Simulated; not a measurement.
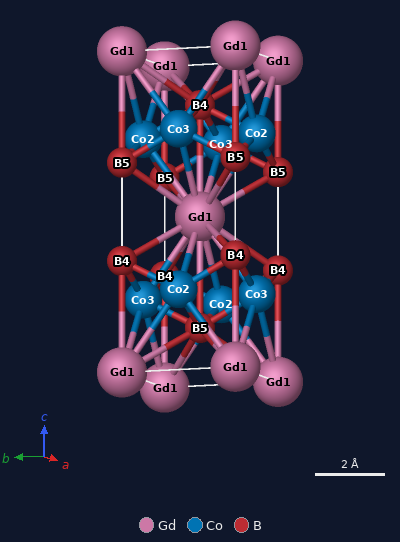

Figure 1. The structure as given in the input (ball-and-stick view of the cell 2 times as large as that of the calculation, set on its symmetry axes, seen at an oblique angle; atoms are numbered from 1 in the order of the input). An atom can appear more than once, as a periodic image.

Single-point calculation, with input and output: GdCo₂B₂

GdCo₂B₂ (I4/mmm, 5 atoms in the cell), set up with DFT, PBE, plane waves, PAW.

The structure was built on a prototype by a generator; it need not be a known phase.

The input:
```yaml
crystal:
  lattice:
    - [-1.7591758071, 1.7591758071, 4.706096535]
    - [1.7591758071, -1.7591758071, 4.706096535]
    - [1.7591758071, 1.7591758071, -4.706096535]
  atoms:
    - { symbol: Gd, position: [0.0, 0.0, 0.0], spin: 7.63 }
    - { symbol: Co, position: [0.75, 0.25, 0.5] }
    - { symbol: Co, position: [0.25, 0.75, 0.5] }
    - { symbol: B, position: [0.3468358848, 0.3468358848, 0.0] }
    - { symbol: B, position: [0.6531641152, 0.6531641152, 0.0] }
kpoints:
  mp_grid: { grid: [12, 12, 12] }
hamiltonian:
  xc: pbe
scf:
  occupations: { method: tetrahedron_uncorrected }
  lower_state_search: "off"
  mixing: { preconditioner: ldos }
output:
  forces: true
  eigenvalues: true
  stress: true
magnetization:
  spin_polarized: true
```

Run as:
```bash
dft run input.yaml --threads 8 --pin off --max-ram 14336MiB --backend cpu --events-out ev --progress --plain --runs-dir out
```

The program's output:
```
Error: inconsistent input (scf.mixing.preconditioner, scf.occupations.method): ldos needs the smeared local DOS at the Fermi level to build its model. With no smearing kernel (method: fixed, a smearing width below the step floor, tetrahedron integration, or explicit occupations) the LDOS field is never tabulated. Use a smearing scheme with a finite width, or preconditioner: auto
```

Outcome:

| quantity | value |
| --- | --- |
| outcome | refused by the program |
| space group (tolerance 0.01 Å) | I4/mmm (139) |
| hardware | 8 threads of Arm Neoverse V1, 24 GiB of memory available, shared host |

What went wrong:

Settings chosen away from the usual ones: scf.mixing.preconditioner set to ldos; hamiltonian.xc set to pbe (from pbesol); scf.occupations.width removed; scf.occupations.method set to tetrahedron_uncorrected (from gaussian); basis.ecutwfc removed. The program refused the input: “inconsistent input (scf.mixing.preconditioner, scf.occupations.method): ldos needs the smeared local DOS at the Fermi level to build its model. With no smearing kernel (method: fixed, a smearing width below the step floor, tetrahedron integration, or explicit occupations) the LDOS field is never tabulated …”

Cost: the run behind this (5 atoms in its input) lasted 0.02 s of wall time on 8 threads of Arm Neoverse V1. The machine was shared, and the program was a development build.
